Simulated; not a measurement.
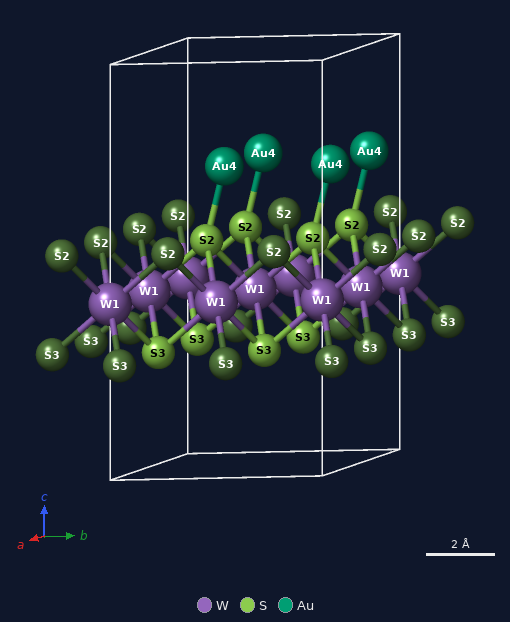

**Figure 1.** The input geometry of the first run (ball-and-stick view of the 2 × 2 repeat of the cell, with the vacuum cut short, seen slightly off an axis; neighbours outside the cell are drawn fainter; atoms are numbered from 1 in the order of the input). An atom can appear more than once, as a periodic image.

# What a change does: single-point calculation on WAuS$_{2}$

System: WAuS$_{2}$ (slab, 4 atoms in the cell).
Method of the first run: DFT PBE+D3(BJ), scalar-relativistic, plane waves, PAW, PAW set soft_1, spin-polarised.

Text and figures count atoms from 1; the logs count them from 0 in places.

## Input, the first run
```yaml
crystal:
  lattice:
    - [3.1686762138, 0.0, 0.0]
    - [-1.5843381069, 2.7441540975, 0.0]
    - [0.0, 0.0, 20.185733889]
  atoms:
    - { symbol: W, position: [0.0, 0.0, 0.2770702802] }
    - { symbol: S, position: [0.3333333333, 0.6666666667, 0.3559808094] }
    - { symbol: S, position: [0.6666666667, 0.3333333333, 0.1981597509] }
    - { symbol: Au, position: [0.3333333333, 0.8333333333, 0.4649686725], spin: 1.0 }
basis:
  ecutwfc: 420
kpoints:
  mp_grid: { grid: [9, 9, 1] }
hamiltonian:
  xc: pbe
  pseudopotentials: { kind: paw, paw: { folder: soft_1 } }
  dispersion: d3bj
scf:
  occupations: { method: gaussian, width: 0.1 }
output:
  forces: true
  eigenvalues: true
  populations: true
magnetization:
  spin_polarized: true
efield:
  axis: 3
  dipole_correction: true
  ramp_width: 0.04
```

Launched with:
```bash
dft run input.yaml --threads 1 --pin off --max-ram 3072MiB --backend cpu --events-out ev --progress --plain --runs-dir out
```

Hardware: 1 thread of Arm Neoverse V1, 24 GiB of memory available, shared host.

## Output, shortened to warnings, some set-up lines, iterations and results (the first run)
```
WARN: the starting moments were not kept: the SCF closed with an absolute magnetisation of 1.4e-5 μB, where they sum to 1 μB in size (1 site). That is at most 0.1 of that sum. Measured as dr2_m measures the in/out step, that magnetisation stands 1.6e-11 eV from none, at or under the dr2_threshold of 1.0e-7 eV: it is no larger than a step whose dr2_m would equal this threshold. The system may hold …
Basis set: ecut = 420 eV, 3415 PW (Γ), exchange–correlation on 48×48×270 points (8 copies of the dense FFT grid, shifted against one another)
Symmetry: 1 space group operations
k-points: 41 of 81 (time reversal used)
Initial density: superposition of atomic densities (neutral atoms: chi_scale 0, normalization atom)
[...]
SCF iter   1: F=—  HF=-25344.256924 eV  |F-HF|=—  |Δ(HF+E_count)|=         —  Δρ=3.38e-2 (↑3.38e-2 ↓1.51e-2)  dr2=1.72e1  dr2_m=3.84e-1  M=0.231 μB ∫|m|=0.260 μB  β_m=0.30  …
SCF iter   2: F=—  HF=-25343.690773 eV  |F-HF|=—  |Δ(HF+E_count)|=   5.66e-1  Δρ=2.46e-2 (↑2.46e-2 ↓1.05e-2)  dr2=7.96e0  dr2_m=2.59e-1  M=0.102 μB ∫|m|=0.144 μB  β_m=0.30  …
SCF iter   3: F=—  HF=-25343.268280 eV  |F-HF|=—  |Δ(HF+E_count)|=   4.22e-1  Δρ=1.31e-2 (↑1.31e-2 ↓9.62e-3)  dr2=7.67e-1  dr2_m=1.59e-1  M=0.017 μB ∫|m|=0.086 μB  β_m=0.30  …
SCF iter   4: F=—  HF=-25343.279731 eV  |F-HF|=—  |Δ(HF+E_count)|=   1.15e-2  Δρ=1.04e-2 (↑1.04e-2 ↓7.51e-3)  dr2=6.63e-1  dr2_m=8.45e-2  M=0.010 μB ∫|m|=0.065 μB  β_m=0.30  …
SCF iter   5: F=—  HF=-25343.273754 eV  |F-HF|=—  |Δ(HF+E_count)|=   5.98e-3  Δρ=8.26e-3 (↑8.26e-3 ↓5.93e-3)  dr2=5.27e-1  dr2_m=4.46e-2  M=0.005 μB ∫|m|=0.050 μB  β_m=0.30  …
[... 7 lines ...]
SCF iter  13: F=—  HF=-25343.234008 eV  |F-HF|=—  |Δ(HF+E_count)|=   4.63e-7  Δρ=4.06e-6 (↑3.83e-6 ↓4.06e-6)  dr2=2.03e-8  dr2_m=2.10e-8  M=-0.000 μB ∫|m|=0.000 μB  β_m=0.65  …
SCF iter  14: F=—  HF=-25343.234008 eV  |F-HF|=—  |Δ(HF+E_count)|=   5.52e-8  Δρ=1.63e-6 (↑1.62e-6 ↓1.63e-6)  dr2=3.89e-9  dr2_m=3.86e-9  M=-0.000 μB ∫|m|=0.000 μB  β_m=0.71  …
SCF iter  15: F=—  HF=-25343.234008 eV  |F-HF|=—  |Δ(HF+E_count)|=   9.24e-9  Δρ=7.32e-7 (↑7.32e-7 ↓5.94e-7)  dr2=8.25e-10  dr2_m=6.49e-10  M=-0.000 μB ∫|m|=0.000 μB  …
SCF iter  16: F=-25343.234008 eV  HF=-25343.234008 eV  |F-HF|=1.49e-10  |Δ(HF+E_count)|=   1.47e-9  Δρ=1.86e-7 (↑1.43e-7 ↓1.86e-7)  dr2=4.09e-11  dr2_m=3.96e-11  M=-0.000 μB …
SCF 1 converged in 16 iterations: F = -25343.234008 eV  dr2 = 4.09e-11
WARN: the starting moments were not kept: the SCF closed with an absolute magnetisation of 1.4e-5 μB, where they sum to 1 μB in size (1 site). That is at most 0.1 of that sum. Measured as dr2_m measures the in/out step, that magnetisation stands 1.6e-11 eV from none, at or under the dr2_threshold …
SCF converged after 16 iterations
Magnetization: -0.0000 μB (22.5000 up, 22.5000 down)
Absolute magnetization: 0.0000 μB (∫|ρ↑−ρ↓|, with the PAW one-centre terms)
Spin contamination: 0.0000 ħ² per cell (⟨S²⟩ above its minimum at these occupations)
Per-site moments (μB) at R_I (Å): [(-4.71952996282458e-6, 1.0006047297147238), (7.645651071740641e-7, 0.9332809567777336), (1.206208162339062e-6, 1.0006047302615004), (-5.14855437372478e-7, 0.9332809567777336)]
Free energy (F): -25343.234008 eV
Harris-Foulkes:  -25343.234008 eV  (|F-HF|=1.49e-10)
Internal energy: -25343.228271 eV  (E = F + TS)
E sigma→0 (E₀):  -25343.231139 eV
Entropy (-TS):   -0.005737 eV (-1.434 meV/atom)
Fermi energy:    2.536780 eV
Dipole field:    D = -0.005276 V/Å  (p = -0.005118 e·Å, saw-weighted, corrected)
Work function:   Φ+ = 5.1624 eV   Φ− = 5.0559 eV
Levels:          The Fermi level and band energies are counted from a zero that moves with the ramp; work functions are not
[...]
```

For the second run the input was changed thus:
```diff
-  ecutwfc: 420
+  ecutwfc: "250 eV"
+  xc_grid: 4
-  populations: true
```

Predict how the results change.

The free energy of the second run is 398.8 meV per atom higher, which measures how much it depends on this numerical setting. More plane waves can only lower the energy of a fixed Hamiltonian, so the higher cutoff gives the lower value. The number of SCF iterations is the same. The plane waves at Γ go from 3415 to 1523. On the same kind of shared host the second run took about 0.61 times as long.

## Output, shortened to warnings, some set-up lines, iterations and results (the second run)
```
Warning: basis.ecutwfc = 250 eV is below the records' recommended 420 eV, and the density's cutoff is lower with it unless basis.ecutrho_ratio is high enough to keep the records' density cutoff: compare with a run at a higher cutoff
WARN: efield: at this solve's end the planar-averaged density reaches 7.23e-5 e/Å³ inside the ramp window [0.7620, 0.9011] (bound 1e-5 e/Å³), and -6.47e-5 e/Å³ on another of its planes; by the running means of the window's planes the mean density over a ramp is at most 2.20e-5 e/Å³, which is held to the bound (the quickstart, § The vacuum guard, A window that rings); the window's nearer edge …
WARN: the starting moments were not kept: the SCF closed with an absolute magnetisation of 7.8e-6 μB, where they sum to 1 μB in size (1 site). That is at most 0.1 of that sum. Measured as dr2_m measures the in/out step, that magnetisation stands 4.9e-12 eV from none, at or under the dr2_threshold of 1.0e-7 eV: it is no larger than a step whose dr2_m would equal this threshold. The system may hold …
Basis set: ecut = 250 eV, 1523 PW (Γ), exchange–correlation on 72×72×432 points (64 copies of the dense FFT grid, shifted against one another)
Symmetry: 1 space group operations
k-points: 41 of 81 (time reversal used)
Initial density: superposition of atomic densities (neutral atoms: chi_scale 0, normalization atom)
[...]
SCF iter   1: F=—  HF=-25342.808837 eV  |F-HF|=—  |Δ(HF+E_count)|=         —  Δρ=3.64e-2 (↑3.64e-2 ↓1.50e-2)  dr2=1.83e1  dr2_m=3.83e-1  M=0.240 μB ∫|m|=0.268 μB  β_m=0.30  …
SCF iter   2: F=—  HF=-25342.117072 eV  |F-HF|=—  |Δ(HF+E_count)|=   6.92e-1  Δρ=2.56e-2 (↑2.56e-2 ↓9.71e-3)  dr2=8.33e0  dr2_m=2.64e-1  M=0.102 μB ∫|m|=0.141 μB  β_m=0.30  …
SCF iter   3: F=—  HF=-25341.635041 eV  |F-HF|=—  |Δ(HF+E_count)|=   4.82e-1  Δρ=1.27e-2 (↑1.27e-2 ↓1.01e-2)  dr2=8.51e-1  dr2_m=1.59e-1  M=0.018 μB ∫|m|=0.084 μB  β_m=0.30  …
SCF iter   4: F=—  HF=-25341.621198 eV  |F-HF|=—  |Δ(HF+E_count)|=   1.38e-2  Δρ=9.05e-3 (↑9.05e-3 ↓8.12e-3)  dr2=3.38e-1  dr2_m=8.54e-2  M=0.006 μB ∫|m|=0.062 μB  β_m=0.30  …
SCF iter   5: F=—  HF=-25341.614284 eV  |F-HF|=—  |Δ(HF+E_count)|=   6.91e-3  Δρ=5.69e-3 (↑5.69e-3 ↓5.41e-3)  dr2=1.28e-2  dr2_m=4.49e-2  M=0.009 μB ∫|m|=0.042 μB  β_m=0.30  …
[... 7 lines ...]
SCF iter  13: F=—  HF=-25341.638619 eV  |F-HF|=—  |Δ(HF+E_count)|=   4.18e-7  Δρ=2.67e-6 (↑2.44e-6 ↓2.67e-6)  dr2=2.22e-8  dr2_m=8.31e-9  M=-0.000 μB ∫|m|=0.000 μB  β_m=0.80  …
SCF iter  14: F=—  HF=-25341.638619 eV  |F-HF|=—  |Δ(HF+E_count)|=   1.60e-8  Δρ=8.11e-7 (↑8.11e-7 ↓7.32e-7)  dr2=2.00e-9  dr2_m=7.54e-10  M=-0.000 μB ∫|m|=0.000 μB  β_m=0.80 …
SCF iter  15: F=—  HF=-25341.638619 eV  |F-HF|=—  |Δ(HF+E_count)|=   1.38e-9  Δρ=2.98e-7 (↑2.98e-7 ↓2.83e-7)  dr2=1.49e-10  dr2_m=1.10e-10  M=-0.000 μB ∫|m|=0.000 μB  …
SCF iter  16: F=-25341.638619 eV  HF=-25341.638619 eV  |F-HF|=2.18e-11  |Δ(HF+E_count)|=  1.82e-10  Δρ=1.18e-7 (↑9.44e-8 ↓1.18e-7)  dr2=3.83e-11  dr2_m=1.17e-11  M=-0.000 μB …
SCF 1 converged in 16 iterations: F = -25341.638619 eV  dr2 = 3.83e-11
WARN: the starting moments were not kept: the SCF closed with an absolute magnetisation of 7.8e-6 μB, where they sum to 1 μB in size (1 site). That is at most 0.1 of that sum. Measured as dr2_m measures the in/out step, that magnetisation stands 4.9e-12 eV from none, at or under the dr2_threshold …
SCF converged after 16 iterations
Magnetization: -0.0000 μB (22.5000 up, 22.5000 down)
Absolute magnetization: 0.0000 μB (∫|ρ↑−ρ↓|, with the PAW one-centre terms)
Spin contamination: 0.0000 ħ² per cell (⟨S²⟩ above its minimum at these occupations)
Per-site moments (μB) at R_I (Å): [(-2.433134956812856e-6, 1.0006047297147238), (3.2595291817736073e-7, 0.9332809567777336), (7.966705234773681e-7, 1.0006047302615004), (-5.150446365191894e-7, 0.9332809567777336)]
Free energy (F): -25341.638619 eV
Harris-Foulkes:  -25341.638619 eV  (|F-HF|=2.18e-11)
Internal energy: -25341.633126 eV  (E = F + TS)
E sigma→0 (E₀):  -25341.635873 eV
Entropy (-TS):   -0.005494 eV (-1.373 meV/atom)
Fermi energy:    2.526985 eV
Dipole field:    D = -0.004126 V/Å  (p = -0.004002 e·Å, saw-weighted, corrected)
Work function:   Φ+ = 5.1728 eV   Φ− = 5.0899 eV
Levels:          The Fermi level and band energies are counted from a zero that moves with the ramp; work functions are not
[...]
```

## The two runs side by side

```tsv
quantity	the first run	the second run
outcome	converged	converged
free energy per atom (eV)	−6335.8085	−6335.4097
energy per atom, smearing taken to zero (eV)	−6335.8078	−6335.4090
gap on the mesh (eV)	0.00	0.00
net moment of the cell (μB)	0.00	0.00
absolute moment of the cell (μB)	0.00	0.00
work function (eV)	5.16	–
largest force (eV/Å)	1.602	1.603
SCF iterations	16	16
irreducible k-points	41	41
plane waves at Γ	3415	1523
wall time (shared host)	67 s	40 s
```

For both runs: Spin–orbit coupling is left out, which matters for Au and W. For the first run: Warnings: some starting moments were not kept. For the second run: These settings are looser than, or depart from, a standard set-up, so the numbers are not reference values for this system. Warnings: the cutoff is below the recommended one; some starting moments were not kept; the density in the vacuum is higher than it should be, so vacuum levels may be off.
